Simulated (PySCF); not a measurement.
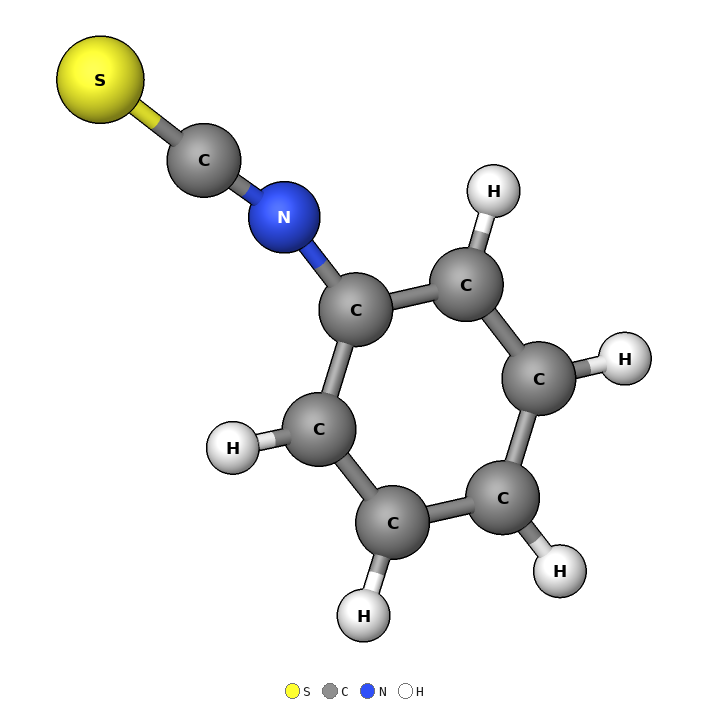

Computed geometry: PBE0-D3(BJ)/def2-SVP optimisation. No frequency run is at hand to confirm it as a minimum. Properties computed with ωB97X-D/def2-SVPD, gas phase (PySCF 2.14.0). Excitations: vertical, linear response.

What does the calculation give?

The species is C₇H₅NS (`S=C=Nc1ccccc1`).
- dipole moment: 3.45 D
- HOMO energy (Kohn–Sham orbital): −8.44 eV
- LUMO energy (Kohn–Sham orbital): 0.14 eV
- HOMO–LUMO gap: 8.57 eV
- mean static polarisability: 121.9 bohr³
- lowest vertical singlet excitation: 4.75 eV
- its oscillator strength: 0.000
- brightest of the 6 lowest singlets: 6.00 eV
- its oscillator strength: 0.37

Cost: the TDDFT wB97X-D/def2-SVPD run behind this (14 atoms in its input) took 2.2 min on one thread (processor not recorded).
